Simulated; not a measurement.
**[S3]2− ([S3]2-): r2SCAN0/STO-3G**

Aim: the energy change on altering one bond length of [S3]2− ([S3]2-) at r2SCAN0/STO-3G, from 2 runs. 

The calculation is run with an electronic-structure code.

4 further runs of the same task are left out: 4 that didn't finish.

## Step 1: The molecule

[S3]2−: 3 atoms, total charge -2, spin state singlet. The coordinates come from a GFN2-xTB relaxation.

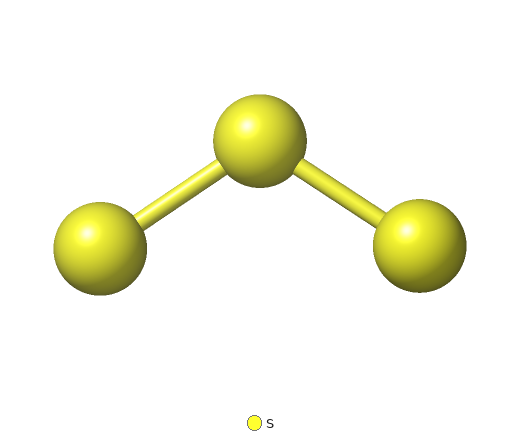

The structure, seen from a chosen angle (sulfur yellow).

## Step 2: A single-point energy at r2SCAN0/STO-3G

in.yaml

```yaml
crystal:
  periodic: [false, false, false]
  atoms:
    - symbol: S
      position_ang: [0.713590, -0.159090, 1.564150]
    - symbol: S
      position_ang: [-0.405490, 0.630300, 0.067980]
    - symbol: S
      position_ang: [-0.308100, -0.471200, -1.632130]
basis:
  gaussian: {orbitals: STO-3G}
total_charge: -2
hamiltonian: {xc: {name: r2SCAN0}}
accuracy: high
```

Started as:

```console
dft run in.yaml --threads 1 --pin off --max-ram 2610MiB --events-out events.jsonl --progress --plain --runs-dir runs
```

What it wrote:

```text
Warning: RAYON_NUM_THREADS=1 ignored (pool sized by the plan → 1); use --threads N
Functional definition: r2SCAN0
  name "r2SCAN0"
  parameter a = 0.25
  parameter k0 = 0.174
  parameter k1 = 0.065
  parameter a1 = 4.9479
  exchange = (1 - a)*r2scan_x(k0 = k0, k1 = k1, a1 = a1) + a*exact_x
  correlation = r2scan_c
482 factors; integrals over basis functions are off by at most 6.9e-9 eV
mean field evaluation 1: about -32127.8453 eV, gradient 2.1e1 eV
mean field evaluation 2: about -32128.8000 eV, gradient 1.6e1 eV
mean field evaluation 4: about -32130.0446 eV, gradient 1.7e-1 eV
mean field evaluation 8: about -32130.0506 eV, gradient 9.2e-4 eV
mean field -32130.05064033 eV, -1180.7575825016 hartree, gradient 3.1e-8 eV, S^2 0.000000; 0 other end points of the search recorded, 0 dependent functions left out
reference -32130.05064053 eV, -1180.7575825091 hartree; 25, 25 occupied and 2, 2 virtual orbitals, 482 factors
Total energy: -32130.05064053 eV, -1180.7575825091 hartree
```

Wall time 3.3 s (1 thread of Arm Neoverse V1, shared host); peak memory 0.14 GiB.

## Step 3: The distorted shape

input.yaml

```yaml
crystal:
  periodic: [false, false, false]
  atoms:
    - {symbol: S, position_ang: [0.993374, -0.356447, 1.938211]}
    - {symbol: S, position_ang: [-0.405490, 0.630300, 0.067980]}
    - {symbol: S, position_ang: [-0.308100, -0.471200, -1.632130]}
basis:
  gaussian:
    orbitals: STO-3G
total_charge: -2
hamiltonian:
  xc: {name: r2SCAN0}
accuracy: high
```

Started as:

```console
dft run input.yaml --threads 1 --pin off --max-ram 2610MiB --events-out events.jsonl --progress --plain --runs-dir runs
```

What it wrote:

```text
Warning: RAYON_NUM_THREADS=1 ignored (pool sized by the plan → 1); use --threads N
Functional definition: r2SCAN0
  name "r2SCAN0"
  parameter a = 0.25
  parameter k0 = 0.174
  parameter k1 = 0.065
  parameter a1 = 4.9479
  exchange = (1 - a)*r2scan_x(k0 = k0, k1 = k1, a1 = a1) + a*exact_x
  correlation = r2scan_c
470 factors; integrals over basis functions are off by at most 9.7e-9 eV
mean field evaluation 1: about -32125.3443 eV, gradient 2.5e1 eV
mean field evaluation 2: about -32123.3327 eV, gradient 2.8e1 eV
mean field evaluation 4: about -32129.3529 eV, gradient 2.5e0 eV
mean field evaluation 8: about -32129.3974 eV, gradient 1.2e-2 eV
mean field evaluation 16: about -32129.3974 eV, gradient 6.9e-7 eV
mean field -32129.39740452 eV, -1180.7335765284 hartree, gradient 4.1e-8 eV, S^2 0.000000; 0 other end points of the search recorded, 0 dependent functions left out
reference -32129.39740473 eV, -1180.7335765362 hartree; 25, 25 occupied and 2, 2 virtual orbitals, 470 factors
Total energy: -32129.39740473 eV, -1180.7335765362 hartree
```

It took 3.6 s on 1 thread of Arm Neoverse V1, shared host; peak memory 0.14 GiB.

## Step 4: What came out

At r2SCAN0/STO-3G:

| quantity | value |
| --- | --- |
| first shape: total energy | -1180.75758 Eh |
| distorted shape: total energy | -1180.73358 Eh |
| energy change with the S1–S2 bond stretched from 2.028 to 2.535 Å | 0.653 eV |

In words: With the S1–S2 bond stretched from 2.028 to 2.535 Å the energy rises by 0.65 eV (15.1 kcal/mol). The first shape isn't relaxed at this level, so the change isn't measured from a minimum. The minimal basis adds a large error of its own.
